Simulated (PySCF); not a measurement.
Excited-state calculation of C5H3F3S

C5H3F3S, computed with TDA PBE0/6-311G**, vertical, gas phase, core orbitals frozen in the response (PySCF 2.14.0).

The geometry comes from this level: GFN2-xTB. It belongs to a series of runs on one base structure; here: PBE0/6-311G**; 1 states, TDA.

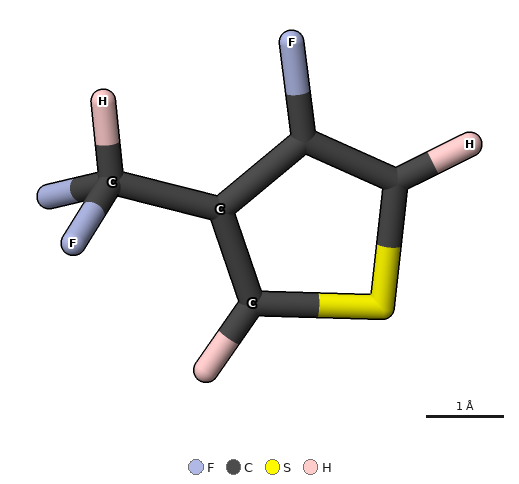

The input geometry (stick view, seen at a tilt). Bond lengths as drawn: C–C 1.36 to 1.50 Å, C–F 1.34 to 1.36 Å, C–H 1.07 to 1.10 Å and C–S 1.71 to 1.72 Å.

Results in brief:

| quantity | value |
| --- | --- |
| outcome | converged |
| total energy | −889.522099 hartree |
| HOMO | −7.35 eV |
| LUMO | −1.04 eV |
| dipole moment | 2.02 D |
| mean polarisability | 64.04 a.u. |
| lowest singlet excitation | 5.83 eV |
| hardware | 1 CPU thread, shared host |
| wall time | 22 s |
| peak memory | 0.83 GiB |

Settings chosen away from the usual ones: PBE0/6-311G**; 1 states, TDA.

Input:
```
{"job": {"kind": "uv", "xc": "PBE0", "basis": "6-311G**", "nstates": 1, "ntriplets": 5, "tda": true}, "charge": 0, "multiplicity": 1}
F     -0.612633     2.158147     0.095661
C     -0.828030     0.840311    -0.005662
C     -2.060539     0.283711    -0.126568
S     -1.946233    -1.424302    -0.231390
C     -0.241320    -1.375912    -0.110725
C      0.232715    -0.102617     0.005964
C      1.676699     0.266474     0.132472
F      2.390418    -0.176179    -0.934808
F      2.238683    -0.322254     1.219726
H     -3.008583     0.780112    -0.158594
H      0.331795    -2.281326    -0.129034
H      1.828225     1.353150     0.216930
```

The first line tells a small driver script what to run in PySCF; the rest is the geometry in Å.

Launch command:
```bash
OMP_NUM_THREADS=1 python <driver script> task.json out
```

Output:
```
coarse grid: 12176 points
cycle   1  E = -889.4010538607  dE =  1.716e+00  |g| = 8.168e-01  |ddm| = 3.293e+00
cycle   2  E = -889.3071431485  dE =  9.391e-02  |g| = 1.152e+00  |ddm| = 1.409e+00
cycle   3  E = -889.5054833284  dE = -1.983e-01  |g| = 8.481e-02  |ddm| = 8.419e-01
cycle   4  E = -889.5060548468  dE = -5.715e-04  |g| = 6.144e-02  |ddm| = 1.152e-01
cycle   5  E = -889.5070083163  dE = -9.535e-04  |g| = 1.065e-02  |ddm| = 6.517e-02
cycle   6  E = -889.5070319182  dE = -2.360e-05  |g| = 4.412e-03  |ddm| = 1.330e-02
cycle   7  E = -889.5070363986  dE = -4.480e-06  |g| = 7.760e-04  |ddm| = 4.004e-03
final grid: 118720 points
cycle   8  E = -889.5220773019  dE = -4.738e-05  |g| = 1.014e-02  |ddm| = 3.345e-02
cycle   9  E = -889.5220493417  dE =  2.796e-05  |g| = 1.479e-02  |ddm| = 2.074e-02
cycle  10  E = -889.5220983427  dE = -4.900e-05  |g| = 1.558e-03  |ddm| = 1.432e-02
cycle  11  E = -889.5220988247  dE = -4.820e-07  |g| = 5.590e-04  |ddm| = 1.631e-03
cycle  12  E = -889.5220988986  dE = -7.392e-08  |g| = 1.135e-04  |ddm| = 4.569e-04
cycle  13  E = -889.5220989009  dE = -2.263e-09  |g| = 4.394e-05  |ddm| = 1.326e-04
cycle  14  E = -889.5220989013  dE = -4.186e-10  |g| = 1.399e-05  |ddm| = 5.399e-05
```

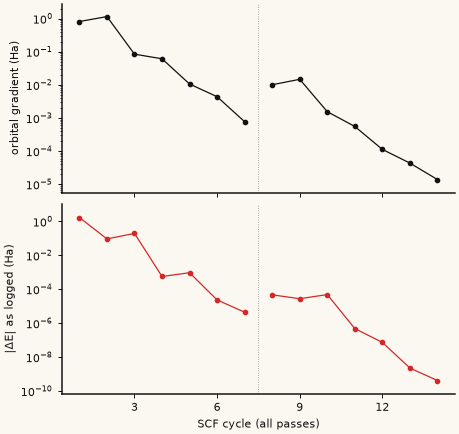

Convergence of the self-consistent field: orbital gradient and size of the energy change against the SCF cycle. The dotted line marks the change from a coarse to the final integration grid. The first 7 cycles use a coarse grid, the final grid takes over at cycle 8, and the field converges after 14 cycles in all.

```
converged SCF energy = -889.5220989013

Static polarisability (au): isotropic 64.038, principal 37.133 69.609 85.372

Singlet excitations
state   eV       nm        f      main configurations
  1   5.8255    212.8   0.11141   H->L 0.69, H-1->L 0.16

Triplet excitations (Tamm-Dancoff, eV): 3.7256 4.5118 5.6829 5.8323 6.1183
```

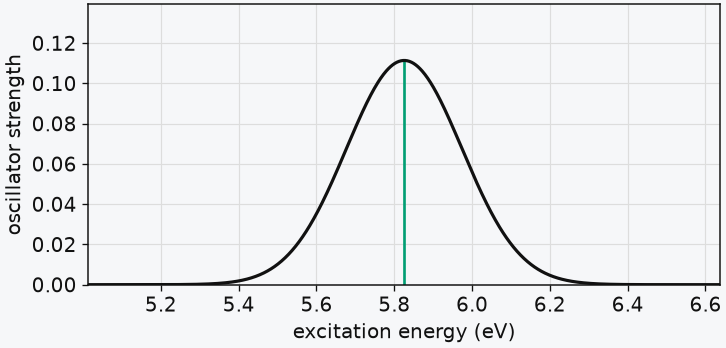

Computed excitations as sticks (degenerate states added up, dark ones marked on the axis), with a Gaussian envelope of 0.35 eV full width at half maximum, scaled to the tallest. Of the 1 states the lowest lies at 5.83 eV (f = 0.111); the strongest line is at 5.83 eV, or 213 nm (f = 0.111).

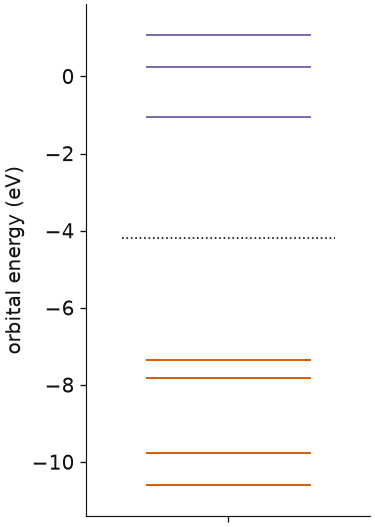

Orbital energies near the frontier; the dotted line parts filled from empty levels, and levels within 0.02 eV of each other stand side by side. Highest filled −7.35 eV, lowest empty −1.04 eV, 6.31 eV apart.

Hardware: one thread of Arm Neoverse V1. The machine was shared with other jobs.
